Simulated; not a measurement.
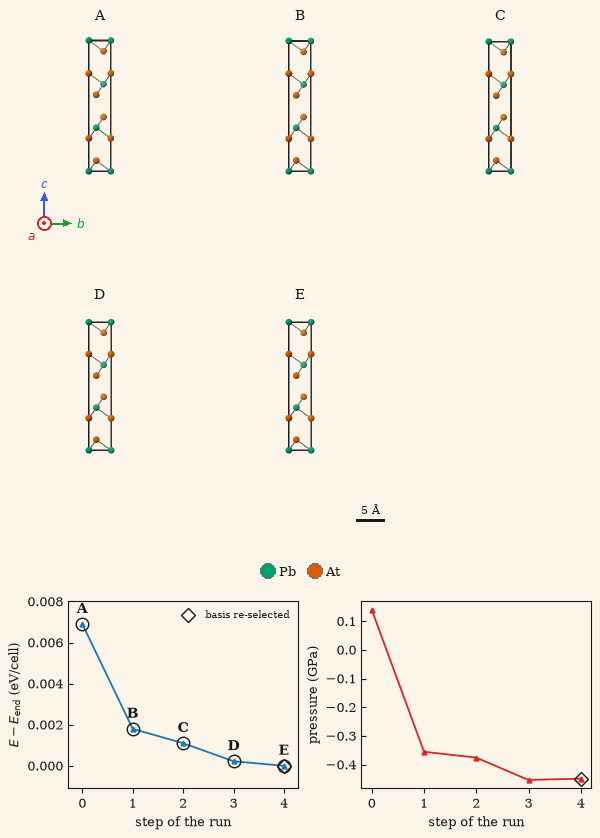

Frames of a relaxation of crystalline At2Pb (built on the PbI2-type type), marked on the history of the run. The picture is a ball-and-stick view of the conventional cell (3 times the calculation's cell), seen along the a axis. Lengths and directions refer to the drawn axes.

Case: volume × 0.980.

Method: DFT PBEsol, scalar-relativistic, plane waves, PAW.

The input:
```yaml
crystal:
  lattice:
    - [2.2936304985, 1.3242281857, 7.8957389094]
    - [-2.2936304985, 1.3242281857, 7.8957389094]
    - [0.0, -2.6484563715, 7.8957389094]
  atoms:
    - { symbol: Pb, position: [0.0, 0.0, 0.0] }
    - { symbol: At, position: [0.2517928289, 0.2517928289, 0.2517928289] }
    - { symbol: At, position: [0.7482071711, 0.7482071711, 0.7482071711] }
basis:
  ecutwfc: 600
  ecutrho_ratio: 5
kpoints:
  mp_grid: { grid: [6, 6, 6] }
hamiltonian:
  xc: pbesol
scf:
  occupations: { method: gaussian, width: 0.05 }
output:
  forces: true
  stress: true
  eigenvalues: true
relax:
  f_tol: 0.01
  max_steps: 40
  cell: { stress_tol: 0.1, fix: [volume] }
```

Launched with:
```bash
dft run input.yaml --threads 4 --pin off --max-ram 4096MiB --backend cpu --events-out ev --progress --plain --runs-dir out
```

Q: Describe the path.

A: After 3 accepted moves (4 points after the start) the energy has fallen by 6.9 meV per cell of the calculation. Largest force component: 0.12 eV/Å at the start, 0.0011 eV/Å at the end. Pressure: 0.14 GPa at the start and −0.45 GPa at the end. At 1 point the geometry stayed and the basis and grid were re-selected for the new cell (energy shift of 0.2 meV per cell of the calculation at most each time). The largest moves relative to the cell, 0.049 Å, are those of At2 and At3. At2 goes along −c. Pb stays in place. The drawn cell changes at constant volume: a = b 4.587 → 4.634 Å (+1.0 %), c 23.687 → 23.208 Å (−2.0 %). Some distances before and after: Pb1–At2 3.278 → 3.306 Å. The space group stays R-3m (No. 166). The run took roughly 2.6 core-minutes on a shared host. Energy changes below include the shifts from bases selected anew. From step 0 to 1: At atoms move most (0.04 Å), energy −5.1 meV per cell of the calculation. From step 1 to 2: energy −0.7 meV per cell of the calculation. From step 2 to 3: energy −0.9 meV per cell of the calculation. From step 3 to 4: energy −0.2 meV per cell of the calculation.

Limits of the set-up: the cutoff lies below the recommended one.
